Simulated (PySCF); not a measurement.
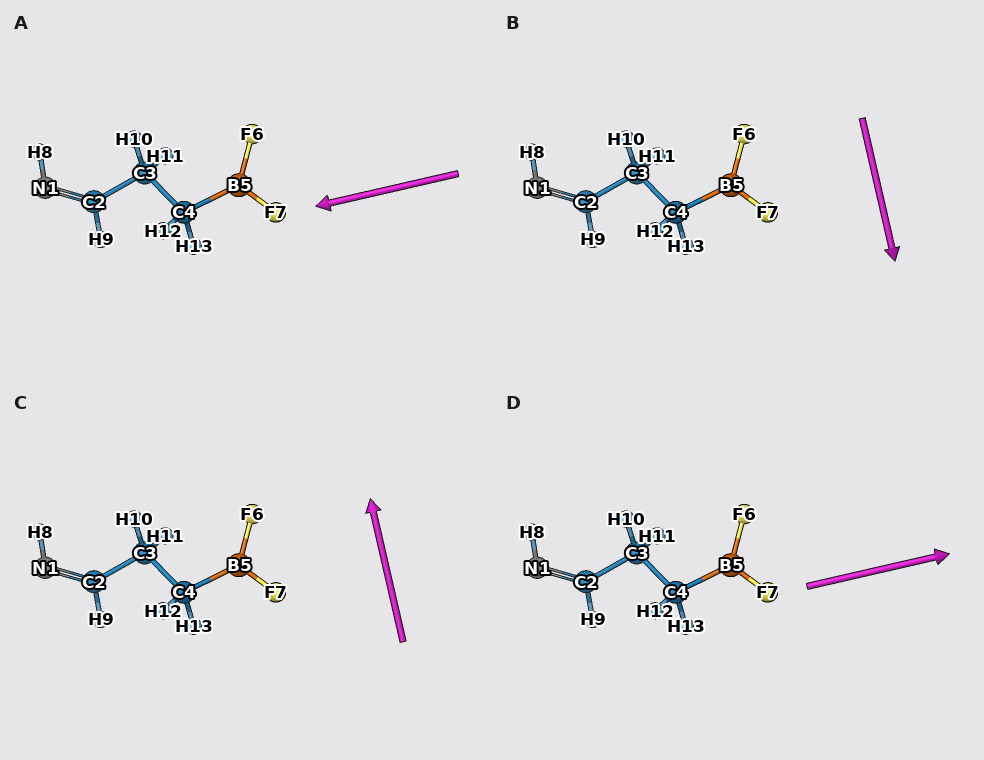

The same molecule four times, each with an arrow. The computed structure is the end point of a GFN2-xTB optimisation. No frequency run is at hand to confirm it as a minimum. Level of theory: PBE0/pcSseg-1, gas phase (PySCF 2.14.0).

> Which arrow points along the dipole moment, from the negative to the positive end?

D. The dipole moment is 0.79 D; it points from the side of N1, H8 to the side of F7 (the outermost atoms at the two ends).

The geometry is semi-empirical. Around B such bond lengths and angles can be off by a tenth of an ångström or more and by several degrees, and values that hang on the shape move with them.

Time and hardware: the PBE0/pcSseg-1 NMR shielding run behind this (13 atoms in its input) took 59 s on one thread of Intel Xeon at 2.5 GHz, with a peak memory of 0.7 GiB. The host was shared with other jobs, which can slow a run.
